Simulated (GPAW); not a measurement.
**1 ML Cr on Cu(111), fcc site, 3 substrate layers: which magnetic order is lowest**

Wanted: the moments of 1 ML Cr on Cu(111), fcc site, 3 substrate layers and the energy of each order that was tried.

Method: PBE; plane waves with GPAW's PAW setups, scalar-relativistic, in GPAW 26.7.0.

## (1) The structure

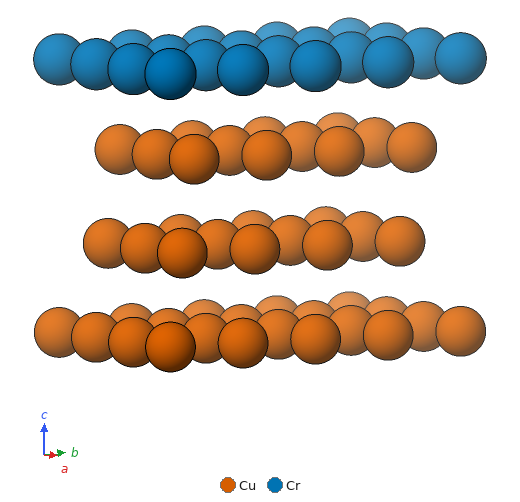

Start, viewed from the side, with the c axis up; copper orange, chromium blue. 3×4×1 cells are drawn. Some periodic images of atoms are drawn too.

The cell holds 4 atoms: 3 Cu and 1 Cr. Cell: a = 2.556 Å, b = 2.556 Å, c = 20.264 Å, α = 90.0°, β = 90.0°, γ = 120.0°. pseudomorphic film on the substrate's lattice, hard-sphere layer spacings, unrelaxed, 14 A of vacuum. Vacuum lies along c.

## (2) Run 1 (ferro +)

Parallel moments need no larger cell; this start tests for a ferromagnetic state only.

Input file order1.py:

```python
import json
import numpy as np
from ase import Atoms
from ase.parallel import paropen, parprint
from gpaw import GPAW

atoms = Atoms(['Cu', 'Cu', 'Cu', 'Cr'],
    cell=[[2.556191, 0.0, 0.0],
         [-1.278096, 2.213726, 0.0],
         [0.0, 0.0, 20.263696]],
    scaled_positions=[[0.0, 0.0, 0.345445],
         [0.666667, 0.333333, 0.448443],
         [0.333333, 0.666667, 0.551441],
         [0.0, 0.0, 0.654555]],
    pbc=True,
    magmoms=[0.0, 0.0, 0.0, 2.5])
atoms.calc = GPAW(mode={'name': 'pw', 'ecut': 500},
    xc='PBE',
    kpts={'size': (16, 16, 1), 'gamma': True},
    occupations={'name': 'fermi-dirac', 'width': 0.05},
    convergence={'density': 1e-05, 'energy': 1e-05},
    maxiter=250,
    symmetry={'tolerance': 1e-4},
    txt='order1.txt')
e = atoms.get_potential_energy(force_consistent=True)
res = {'free_energy': e, 'energy_sigma0': atoms.get_potential_energy(), 'fermi_energy': atoms.calc.get_fermi_level()}
res['moments'] = atoms.get_magnetic_moments().tolist()
res['total'] = atoms.get_magnetic_moment()
parprint('site moments (muB):', np.round(res['moments'], 3))
parprint(f"total moment: {res['total']:.3f} muB")
parprint(f'free energy: {e:.6f} eV')
atoms.calc.write('order1.gpw')
with paropen('results.json', 'w') as f:
    json.dump(res, f)
```

Launch:

```
> OMP_NUM_THREADS=1 mpirun -n 4 gpaw python order1.py > order1.log
```

This order needs a doubled cell of 8 atoms. Its mesh is chosen so that both cells sample the same points.

Input file order2.py:

```python
import json
import numpy as np
from ase import Atoms
from ase.parallel import paropen, parprint
from gpaw import GPAW

atoms = Atoms(['Cu', 'Cu', 'Cu', 'Cu', 'Cu', 'Cu', 'Cr', 'Cr'],
    cell=[[2.556191, 0.0, 0.0],
         [-2.556192, 4.427452, 0.0],
         [0.0, 0.0, 20.263696]],
    scaled_positions=[[0.0, 0.0, 0.345445],
         [0.0, 0.5, 0.345445],
         [0.666667, 0.1666665, 0.448443],
         [0.666667, 0.6666665, 0.448443],
         [0.333333, 0.3333335, 0.551441],
         [0.333333, 0.8333335, 0.551441],
         [0.0, 0.0, 0.654555],
         [0.0, 0.5, 0.654555]],
    pbc=True,
    magmoms=[0.0, 0.0, 0.0, 0.0, 0.0, 0.0, 2.5, -2.5])
atoms.calc = GPAW(mode={'name': 'pw', 'ecut': 500},
    xc='PBE',
    kpts={'size': (16, 8, 1), 'gamma': True},
    occupations={'name': 'fermi-dirac', 'width': 0.05},
    convergence={'density': 1e-05, 'energy': 1e-05},
    maxiter=250,
    symmetry={'tolerance': 1e-4},
    txt='order2.txt')
e = atoms.get_potential_energy(force_consistent=True)
res = {'free_energy': e, 'energy_sigma0': atoms.get_potential_energy(), 'fermi_energy': atoms.calc.get_fermi_level()}
res['moments'] = atoms.get_magnetic_moments().tolist()
res['total'] = atoms.get_magnetic_moment()
parprint('site moments (muB):', np.round(res['moments'], 3))
parprint(f"total moment: {res['total']:.3f} muB")
parprint(f'free energy: {e:.6f} eV')
atoms.calc.write('order2.gpw')
with paropen('results.json', 'w') as f:
    json.dump(res, f)
```

Input file nospin.py:

```python
import json
import numpy as np
from ase import Atoms
from ase.parallel import paropen, parprint
from gpaw import GPAW

atoms = Atoms(['Cu', 'Cu', 'Cu', 'Cr'],
    cell=[[2.556191, 0.0, 0.0],
         [-1.278096, 2.213726, 0.0],
         [0.0, 0.0, 20.263696]],
    scaled_positions=[[0.0, 0.0, 0.345445],
         [0.666667, 0.333333, 0.448443],
         [0.333333, 0.666667, 0.551441],
         [0.0, 0.0, 0.654555]],
    pbc=True)
atoms.calc = GPAW(mode={'name': 'pw', 'ecut': 500},
    xc='PBE',
    kpts={'size': (16, 16, 1), 'gamma': True},
    occupations={'name': 'fermi-dirac', 'width': 0.05},
    convergence={'density': 1e-05, 'energy': 1e-05},
    maxiter=250,
    symmetry={'tolerance': 1e-4},
    txt='nospin.txt')
e = atoms.get_potential_energy(force_consistent=True)
res = {'free_energy': e, 'energy_sigma0': atoms.get_potential_energy(), 'fermi_energy': atoms.calc.get_fermi_level()}
parprint(f'free energy: {e:.6f} eV')
atoms.calc.write('nospin.gpw')
with paropen('results.json', 'w') as f:
    json.dump(res, f)
```

What does the calculation give for the largest site moment?

Opposed moments of equal size cancel, so the cell has no net moment. Symmetry leaves 4 kinds of site among the 8 atoms, and equivalent atoms carry values of equal size. The lowest state found is antiferromagnetic, reached from the start antiferro q=(0,1/2,0) +-, with moments up to 2.48 μB.

* lowest state found: antiferromagnetic (started as antiferro q=(0,1/2,0) +-)
* largest site moment: 2.48 μB
* next state: non-magnetic, 202 meV a seeded atom higher
* energy gained by spin polarisation: 202 meV a seeded atom

1 start left the typed pattern (a sign turned or a seeded moment died), so such an energy belongs to the state reached, not the one typed. This is the lowest of 3 finished starts, no proof of the ground state.

Wall times in the study that this comes from, which may hold more runs than are used here (GPAW, PBE, CrCu3, cutoff 500 eV), all on 4 MPI ranks of Intel Xeon Platinum 8259CL at 2.50GHz (Skylake/Cascade Lake), shared host:

| run | atoms | k-mesh | runs | wall time |
| --- | --- | --- | --- | --- |
| whole script | 4 | 16×16×1 | 2 | 39 s to 2.6 min each |
| whole script | 8 | 16×8×1 | 1 | 15 min |
| whole script (stopped at its time limit) | 8 | 24×12×1 | 1 | 46 min |

[Logs and program files are shortened in this print: banners, set-up blocks, solver, clock and traceback lines can be left out without a mark of their own.]

[Logs are printed without paths, hosts, clocks, repeated set-up lines and the standing remarks that a program may print on its own settings, such as how far it seeks lower states.]

[Hosts, paths, dates, database ids (printed as entryN), source tags and the programs' standing remarks are cut or masked in the printed files.]

[Where a cell is said to come from a database of computed structures, the database is the Materials Project.]
